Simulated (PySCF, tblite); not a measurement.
# C7H14Ge: geometry, infrared bands and NMR shifts

Wanted: the infrared bands and NMR shifts of C7H14Ge (`CC(C)(C)CC#[C][GeH3]`), by calculation.

Programs: tblite 0.8.0 and PySCF 2.14.0, with density-fitted response routines of our own. Each step states its level of theory. These are calculated values for one molecule in the gas phase, unless marked as measured. Atoms count from 0, in the outputs and in this text.

### 1 The starting structure

22 atoms, charge 0, multiplicity 1; geometry from: force field or distance geometry start.

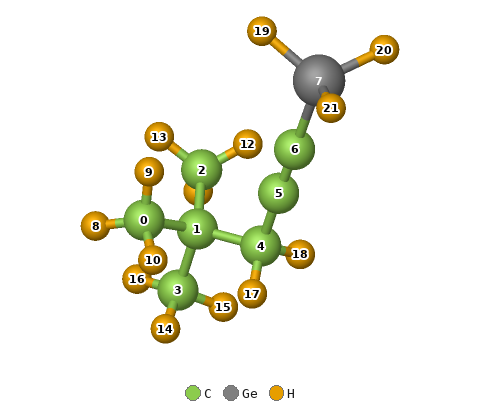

The starting geometry (carbon green, germanium grey, hydrogen amber), atoms numbered.

### 2 Geometry optimisation with GFN2-xTB

What the job is given:

```
{"job": {"kind": "relax", "xc": "GFN2-xTB", "basis": "xTB"}, "charge": 0, "multiplicity": 1}
C     -1.034800    -1.346900     0.123900
C     -1.130000     0.173500     0.124800
C     -0.816400     0.762200     1.494600
C     -2.573800     0.512800    -0.256800
C     -0.298600     0.735200    -0.961300
C      1.081200     0.308900    -0.756800
C      2.235100    -0.022500    -0.590000
Ge     4.054300    -0.571300    -0.342400
H     -1.920400    -1.744200     0.663700
H     -0.073200    -1.690500     0.568500
H     -1.051700    -1.647800    -0.953500
H     -1.693600     1.433600     1.731100
H      0.107800     1.322700     1.465300
H     -0.809500     0.006400     2.287600
H     -2.802100    -0.115500    -1.155600
H     -2.549800     1.552200    -0.616000
H     -3.255900     0.335200     0.588400
H     -0.709200     0.312900    -1.927900
H     -0.375100     1.846800    -1.004000
H      4.071300    -1.528900     0.854500
H      4.928400     0.683000    -0.116800
H      4.605500    -1.298300    -1.607400
```

The run is started by

```
$ OMP_NUM_THREADS=1 python probes_run.py task.json out
```

The driver reads the jobs from task.json and runs them one after another.

The log of the run:

```text
step      E/eV     max force
  0    -652.21957    1.883
  1    -652.41968    0.708
  2    -652.50927    1.939
  3    -652.55888    2.393
  4    -652.63248    0.557
  5    -652.66907    0.394
  6    -652.68458    0.369
  7    -652.70014    0.306
  8    -652.71078    0.218
  9    -652.71910    0.221
 10    -652.72537    0.193
 11    -652.73032    0.166
 12    -652.73427    0.146
 13    -652.73802    0.141
 14    -652.74215    0.156
 15    -652.74629    0.172
 16    -652.74938    0.125
 17    -652.75141    0.151
 18    -652.75311    0.128
 19    -652.75500    0.138
 20    -652.75720    0.151
 21    -652.75948    0.103
 22    -652.76171    0.120
 23    -652.76420    0.125
 24    -652.76772    0.177
 25    -652.77274    0.209
 26    -652.77844    0.220
 27    -652.78402    0.197
 28    -652.78918    0.164
 29    -652.79415    0.186
 30    -652.80006    0.204
 31    -652.80692    0.274
 32    -652.80961    0.407
 33    -652.81952    0.159
 34    -652.82542    0.140
 35    -652.83306    0.221
 36    -652.83717    0.163
 37    -652.84122    0.099
 38    -652.84327    0.120
 39    -652.84554    0.145
 40    -652.84772    0.116
 41    -652.85028    0.113
 42    -652.85182    0.087
 43    -652.85414    0.114
 44    -652.85599    0.095
 45    -652.85726    0.073
 46    -652.85806    0.068
 47    -652.85875    0.112
 48    -652.85962    0.103
 49    -652.86061    0.054
 50    -652.86120    0.054
 51    -652.86168    0.061
 52    -652.86220    0.069
 53    -652.86271    0.050
 54    -652.86334    0.069
 55    -652.86414    0.081
 56    -652.86507    0.069
 57    -652.86582    0.062
 58    -652.86629    0.044
 59    -652.86663    0.040
 60    -652.86701    0.039
 61    -652.86741    0.038
 62    -652.86772    0.029
 63    -652.86794    0.027
 64    -652.86812    0.031
 65    -652.86834    0.033
 66    -652.86856    0.031
 67    -652.86877    0.028
 68    -652.86896    0.040
 69    -652.86917    0.043
 70    -652.86937    0.030
 71    -652.86953    0.026
 72    -652.86965    0.023
 73    -652.86973    0.024
 74    -652.86981    0.025
 75    -652.86989    0.023
 76    -652.86998    0.025
 77    -652.87011    0.029
 78    -652.87024    0.029
 79    -652.87032    0.017
 80    -652.87036    0.012
 81    -652.87039    0.013
 82    -652.87043    0.018
 83    -652.87047    0.014
 84    -652.87051    0.014
 85    -652.87054    0.017
 86    -652.87057    0.018
 87    -652.87061    0.020
 88    -652.87065    0.019
 89    -652.87070    0.023
 90    -652.87077    0.023
 91    -652.87088    0.031
 92    -652.87100    0.035
 93    -652.87110    0.021
 94    -652.87115    0.013
 95    -652.87118    0.014
 96    -652.87124    0.021
 97    -652.87131    0.027
 98    -652.87140    0.024
 99    -652.87149    0.026
100    -652.87159    0.025
101    -652.87172    0.042
102    -652.87187    0.045
103    -652.87199    0.026
104    -652.87207    0.022
105    -652.87214    0.023
106    -652.87224    0.034
107    -652.87231    0.085
108    -652.87239    0.023
109    -652.87243    0.019
110    -652.87245    0.013
111    -652.87249    0.018
112    -652.87255    0.025
113    -652.87262    0.025
114    -652.87267    0.015
115    -652.87270    0.012
116    -652.87272    0.014
117    -652.87275    0.017
118    -652.87278    0.015
119    -652.87281    0.012
120    -652.87283    0.010
```

Hardware: 1 thread of Arm Neoverse N1, shared host.

Step by step: (not every step is listed)

```csv
step,energy from step 0 (eV),largest force (eV/Å)
0,0.0000,1.8825
1,-0.2001,0.7085
2,-0.2897,1.9392
3,-0.3393,2.3935
4,-0.4129,0.5575
5,-0.4495,0.3938
6,-0.4650,0.3692
7,-0.4806,0.3062
8,-0.4912,0.2179
18,-0.5335,0.1282
28,-0.5696,0.1644
38,-0.6237,0.1203
48,-0.6400,0.1029
58,-0.6467,0.0441
68,-0.6494,0.0396
78,-0.6507,0.0289
88,-0.6511,0.0191
98,-0.6518,0.0238
108,-0.6528,0.0231
115,-0.6531,0.0121
116,-0.6531,0.0137
117,-0.6532,0.0166
118,-0.6532,0.0147
119,-0.6532,0.0119
120,-0.6533,0.0098
```

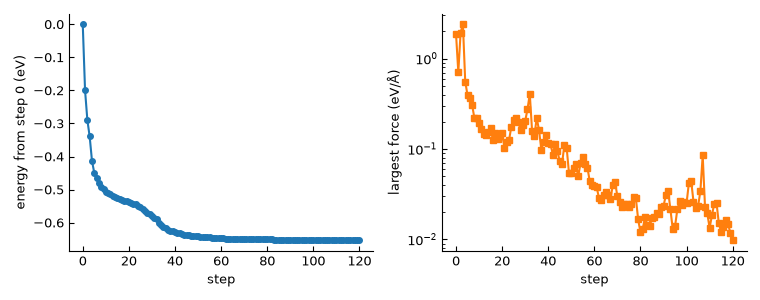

Energy and force, step by step.

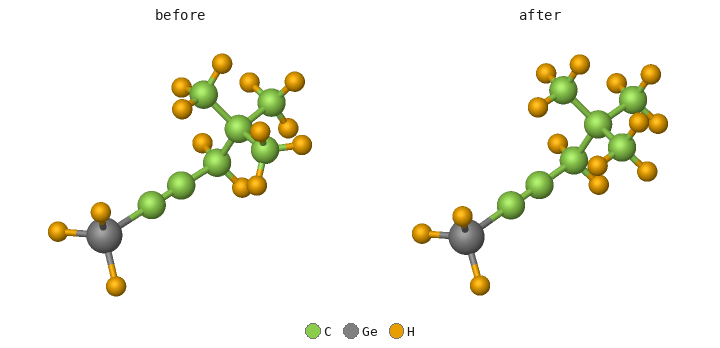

The geometry before (left) and after (right).

Close pairs (by a distance rule), those that changed most:

```csv
bond,before (Å),after (Å),change (Å)
Ge7–H21,1.560,1.492,-0.068
C1–C4,1.479,1.544,+0.065
Ge7–H20,1.545,1.492,-0.053
C2–H11,1.130,1.088,-0.041
Ge7–H19,1.533,1.493,-0.040
C4–H17,1.132,1.094,-0.038
C6–Ge7,1.916,1.884,-0.032
C3–H14,1.120,1.088,-0.032
```

The final coordinates are the input of the step that follows.

### 3 Infrared spectrum with GFN2-xTB

What the job is given:

```
{"job": {"kind": "ir", "xc": "GFN2-xTB", "basis": "xTB"}, "charge": 0, "multiplicity": 1}
C     -1.090602    -1.398717     0.120584
C     -1.195048     0.126442     0.080621
C     -0.788780     0.709245     1.434724
C     -2.632002     0.536958    -0.247512
C     -0.264155     0.678577    -1.020371
C      1.123684     0.325680    -0.809107
C      2.276016     0.022754    -0.617812
Ge     4.074344    -0.450378    -0.314140
H     -1.742719    -1.805646     0.890494
H     -0.068206    -1.701853     0.335795
H     -1.380181    -1.828689    -0.836287
H     -0.873343     1.794300     1.428332
H      0.241689     0.447418     1.665183
H     -1.429914     0.320842     2.223171
H     -2.940521     0.131461    -1.209336
H     -2.725615     1.620522    -0.286247
H     -3.313410     0.164777     0.514286
H     -0.579975     0.287326    -1.992179
H     -0.344771     1.769293    -1.052105
H      4.151249    -1.362376     0.865087
H      4.873863     0.779975    -0.043891
H      4.617988    -1.148527    -1.515504
```

The log of the run:

```text
mode    cm-1     km/mol
  1     -17.7      0.00
  2      49.1      0.02
  3      59.7      0.18
  4     143.3      2.08
  5     180.6      1.40
  6     189.6      0.25
  7     234.5      1.32
  8     241.1      0.06
  9     265.5      2.35
 10     304.9      0.00
 11     328.8      0.21
 12     345.7      1.59
 13     388.3      5.39
 14     412.2      0.64
 15     450.4      7.80
 16     543.2    125.79
 17     543.8    127.36
 18     574.4     19.96
 19     780.6    425.76
 20     789.0     61.04
 21     845.0    111.96
 22     845.9    112.60
 23     894.8      2.73
 24     943.9      1.93
 25     965.5      1.12
 26     967.2      0.69
 27     970.5      0.45
 28    1038.8      0.05
 29    1046.8      0.02
 30    1083.1      0.56
 31    1134.5      2.32
 32    1223.0     12.79
 33    1261.3     31.89
 34    1286.2     14.57
 35    1313.4      9.23
 36    1409.4      6.29
 37    1410.1      4.44
 38    1430.0      3.85
 39    1444.2      0.79
 40    1490.6      0.00
 41    1495.6      0.01
 42    1496.0      0.08
 43    1506.4      2.69
 44    1508.6      2.28
 45    1514.1      4.14
 46    2008.8    199.26
 47    2079.8    457.89
 48    2082.9    457.75
 49    2298.7    139.02
 50    2939.9     26.50
 51    2955.5     29.92
 52    3020.5      0.80
 53    3025.2     37.03
 54    3026.0     15.95
 55    3028.4     43.62
 56    3031.1     28.84
 57    3032.3     49.50
 58    3037.7     32.14
 59    3039.3     86.67
 60    3040.9     37.25
```

Hardware: 1 thread of Arm Neoverse N1, shared host.

Which atoms move in the most intense modes:

```
cm⁻¹  km/mol                                  atoms
 543   125.8  H19 35 %, H21 35 %, C6 12 %, H20 11 %
 544   127.4  H20 45 %, H21 20 %, H19 18 %, C6 11 %
 781   425.8           H20 28 %, H21 28 %, H19 27 %
 846   112.6           H19 43 %, H21 43 %, H20 13 %
2009   199.3           H19 36 %, H21 32 %, H20 31 %
2080   457.9           H19 62 %, H21 22 %, H20 14 %
2083   457.8                     H20 53 %, H21 45 %
2299   139.0                       C5 54 %, C6 45 %
```

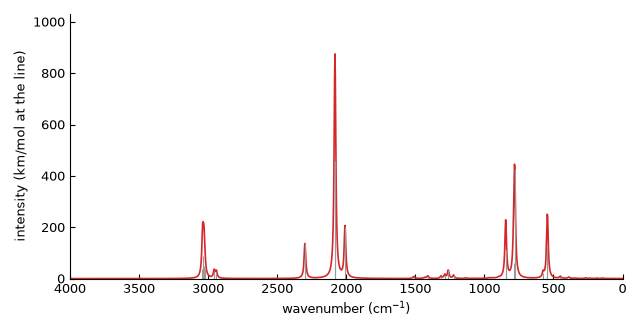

The infrared spectrum from these modes, unscaled. Lines are broadened to a width of 14 cm⁻¹ (Lorentzian).

### 4 NMR shieldings: PBE0/pcSseg-1

The job, as its differences from that of step 3:

```diff
@@ -1,2 +1,2 @@
-{"job": {"kind": "ir", "xc": "GFN2-xTB", "basis": "xTB"}, "charge": 0, "multiplicity": 1}
+{"job": {"kind": "nmr", "xc": "PBE0", "basis": "pcSseg-1"}, "charge": 0, "multiplicity": 1}
 C     -1.090602    -1.398717     0.120584
```

Level: GIAO PBE0/pcSseg-1 NMR shielding, non-relativistic, gas phase.

The log of the run:

```text
coarse grid: 78288 points
cycle   1  E = -2351.1541998263  dE =  8.610e-02  |g| = 9.739e-01  |ddm| = 4.607e+00
cycle   2  E = -2351.1310336450  dE =  2.317e-02  |g| = 9.865e-01  |ddm| = 1.449e+00
cycle   3  E = -2351.2569759258  dE = -1.259e-01  |g| = 7.592e-02  |ddm| = 8.247e-01
cycle   4  E = -2351.2577689046  dE = -7.930e-04  |g| = 2.738e-02  |ddm| = 9.708e-02
cycle   5  E = -2351.2579255647  dE = -1.567e-04  |g| = 8.830e-03  |ddm| = 2.473e-02
cycle   6  E = -2351.2579388897  dE = -1.332e-05  |g| = 4.942e-03  |ddm| = 9.519e-03
cycle   7  E = -2351.2579447182  dE = -5.829e-06  |g| = 5.016e-04  |ddm| = 3.747e-03
final grid: 166704 points
cycle   8  E = -2351.2579390217  dE = -1.386e-08  |g| = 7.118e-04  |ddm| = 3.101e-03
cycle   9  E = -2351.2579387422  dE =  2.795e-07  |g| = 1.275e-03  |ddm| = 1.820e-03
cycle  10  E = -2351.2579391317  dE = -3.895e-07  |g| = 2.361e-04  |ddm| = 1.151e-03
cycle  11  E = -2351.2579391447  dE = -1.298e-08  |g| = 1.228e-05  |ddm| = 1.709e-04
cycle  12  E = -2351.2579391447  dE = -2.910e-11  |g| = 4.597e-06  |ddm| = 1.845e-05
converged SCF energy = -2351.2579391447

GIAO shielding tensors (ppm)
atom      isotropic    diamagn.    paramagn.     s11        s22        s33       span
  0 C      157.480     249.498     -92.018    140.218    146.747    185.475     45.257
  1 C      153.184     246.251     -93.066    149.185    151.859    158.509      9.324
  2 C      157.546     249.428     -91.882    139.842    147.046    185.749     45.907
  3 C      154.317     246.651     -92.335    136.959    138.737    187.255     50.296
  4 C      149.976     253.484    -103.509    131.318    145.073    173.537     42.219
  5 C       68.517     265.610    -197.093    -35.404    -30.174    271.128    306.532
  6 C      106.190     272.168    -165.977     23.195     30.314    265.062    241.867
  7 Ge    1615.228    2755.301   -1140.074   1581.277   1586.629   1677.777     96.500
  8 H       30.897      32.461      -1.564     27.223     28.394     37.074      9.851
  9 H       29.887      33.031      -3.145     24.874     29.976     34.810      9.937
 10 H       30.976      32.575      -1.599     27.680     27.910     37.339      9.658
 11 H       30.978      32.535      -1.557     27.666     27.889     37.378      9.712
 12 H       29.900      32.991      -3.091     24.894     29.998     34.809      9.916
 13 H       30.895      32.443      -1.548     27.225     28.385     37.075      9.850
 14 H       30.811      30.328       0.482     26.890     28.331     37.211     10.320
 15 H       30.811      30.322       0.489     26.903     28.323     37.206     10.302
 16 H       30.624      30.247       0.377     26.796     27.961     37.115     10.319
 17 H       29.538      31.634      -2.096     24.331     29.846     34.437     10.106
 18 H       29.533      31.646      -2.113     24.384     29.788     34.427     10.043
 19 H       27.783      28.895      -1.112     20.506     23.664     39.179     18.673
 20 H       27.801      28.206      -0.405     20.675     23.032     39.696     19.021
 21 H       27.804      28.121      -0.317     20.679     22.984     39.748     19.069
```

Run time: 90 s. Hardware: 1 thread of Arm Neoverse N1, shared host; peak memory 0.97 GiB.

The references, computed at this level on geometries of the same kind, shield at (ppm): ¹H TMS 31.72, ¹³C TMS 186.9, ⁷³Ge GeMe4 1331. Their shielding less the atom's gives the shift. The references are single molecules in the gas phase. Atoms listed in one row are averaged.

| atoms | environment | σ (ppm) | δ (ppm) |
| --- | --- | --- | --- |
| C5 | alkyne carbon | 68.5 | 118.4 |
| C6 | alkyne carbon | 106.2 | 80.7 |
| C4 | propargylic sp3 CH2 | 150.0 | 36.9 |
| C1 | quaternary sp3 carbon | 153.2 | 33.7 |
| C0, C2, C3 | methyl carbon | 156.4 | 30.5 |
| H19, H20, H21 | hydrogen on a germanium bonded to C | 27.80 | 3.92 |
| H17, H18 | hydrogen on a propargylic sp3 CH2 | 29.54 | 2.18 |
| H8, H9, H10, H11, H12 and 4 more | hydrogen on a methyl carbon | 30.64 | 1.08 |
| Ge7 | germanium bonded to C, 3 H | 1615 | -284 |

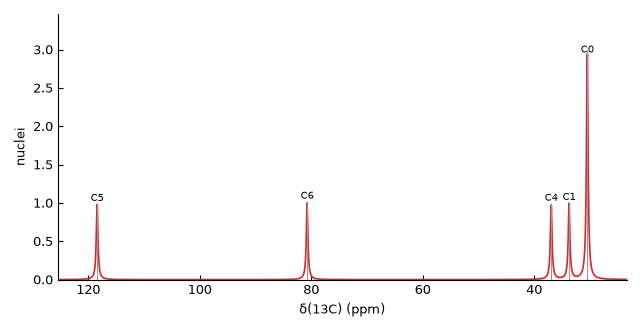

¹³C lines at the computed shifts, without couplings. Lines are broadened to a width of 0.35 ppm (Lorentzian).

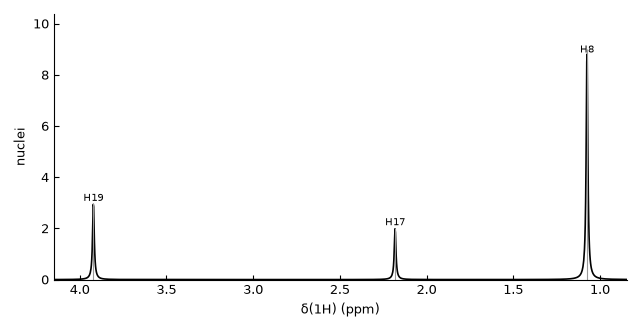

¹H lines at the computed shifts, without couplings. Lines are broadened to a width of 0.01 ppm (Lorentzian).

Charges from the same density, by scheme (e):

```csv
atoms,Mulliken,IAO,Hirshfeld,ESP fit
"C0, C2, C3",-0.13,-0.42,-0.12,-0.59
C1,-0.67,0.07,0.03,0.75
C4,-0.01,-0.28,-0.05,-0.45
C5,-0.02,-0.01,-0.02,0.09
C6,-0.49,-0.36,-0.18,-0.34
Ge7,0.34,0.53,0.33,0.34
```

ESP fit charges:

C0 -0.58; C1 0.75; C2 -0.59; C3 -0.61; C4 -0.45; C5 0.09; C6 -0.34; Ge7 0.34; H8 0.13; H9 0.15; H10 0.13; H11 0.13; H12 0.15; H13 0.13; H14 0.13; H15 0.13; H16 0.15; H17 0.16; H18 0.16; H19 -0.06; H20 -0.05; H21 -0.05

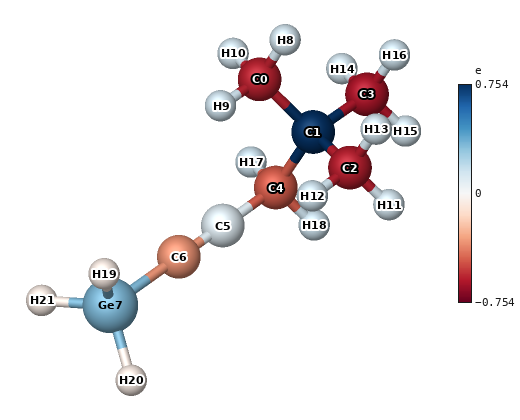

ESP fit charges, as colours on the atoms.

Mayer bond orders: C0–C1 1.01, C1–C2 1.00, C1–C3 1.03, C1–C4 0.98, C4–C5 1.13, C5–C6 2.70, C6–Ge7 0.88.

### 5 Outcome

```
                                                               quantity                              value
                              strongest single infrared mode (GFN2-xTB)              2080 cm⁻¹, 458 km/mol
                                           zero-point energy (GFN2-xTB)                     112.9 kcal/mol
¹³C shifts against TMS (PBE0/pcSseg-1, means over atoms taken as alike)  118.4, 80.7, 36.9, 33.7, 30.5 ppm
 ¹H shifts against TMS (PBE0/pcSseg-1, means over atoms taken as alike)               3.92, 2.18, 1.08 ppm
                              ⁷³Ge shifts against GeMe4 (PBE0/pcSseg-1)                           -284 ppm
```

What this shows: Over 120 steps the energy fell by 0.653 eV; of the close pairs, Ge7–H21 changed most, 1.560 to 1.492 Å. The lowest mode is slightly imaginary (18i cm⁻¹), a soft motion within the noise of the Hessian, so the minimum is not strictly shown. Unscaled tight-binding wavenumbers are off by several per cent, some by more. Its intensities can rank the bands wrongly. At PBE0/pcSseg-1: The largest span, 307 ppm, is at C5, where the paramagnetic term is -197 ppm. Spin-orbit coupling is left out, which matters for shieldings and couplings at and beside the heavy atoms.
